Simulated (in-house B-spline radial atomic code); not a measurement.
Theory: scalar-relativistic (spin-free one-electron X2C) RPBE, spin-polarised, spherical fractional occupations, Fermi nucleus, basis-set limit (computed with an in-house B-spline radial code). The occupation of the 6p shell is varied from Fr³⁺ ([Xe] 4f14 5d10 6s2 6p4 (high spin)) to Fr²⁺ ([Xe] 4f14 5d10 6s2 6p5 (high spin)), with spherical fractional occupations. Wanted, and plotted below: the total energy less the straight line between the end points, and the eigenvalue of 6p↓ (the dashed line is minus the energy to take the whole electron out).

The curve is convex (below the straight line), with the largest deviation among the points computed, −1.18 eV, at 0.5. The end points differ by 31.1 eV, the energy to take the electron out. The eigenvalue, which is the slope of the energy (Janak's theorem), moves from −35.8 eV at 0 to −26.4 eV at 1; for a straight line it would stay constant, and a parabola would sag by an eighth of this change, scaled to a whole electron, 1.18 eV. Convexity is the mark of the delocalisation error, which puts fractional charges too low; for p, d and f shells the spherical spreading of the fraction adds to it.

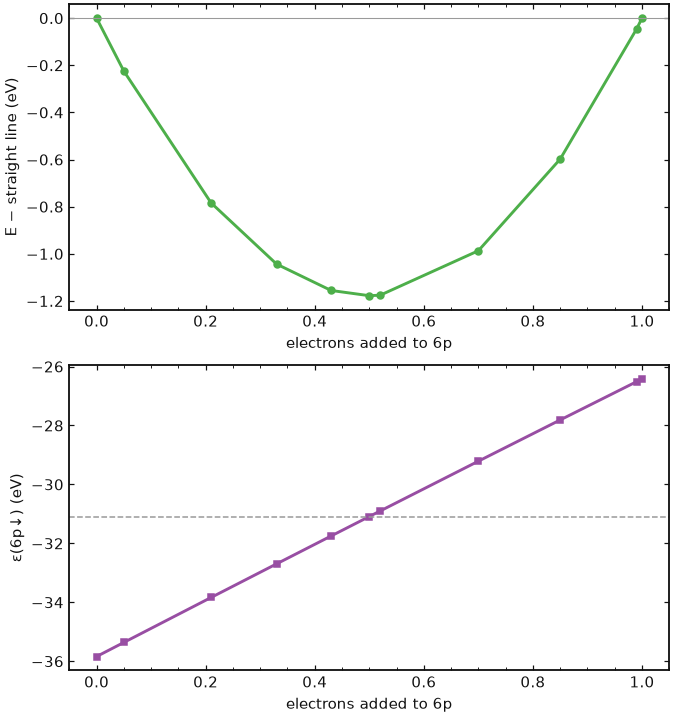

Run times: 11 timed runs behind this needed 0.16 to 0.37 s of wall time each (median 0.18 s), on one thread (processor not recorded).
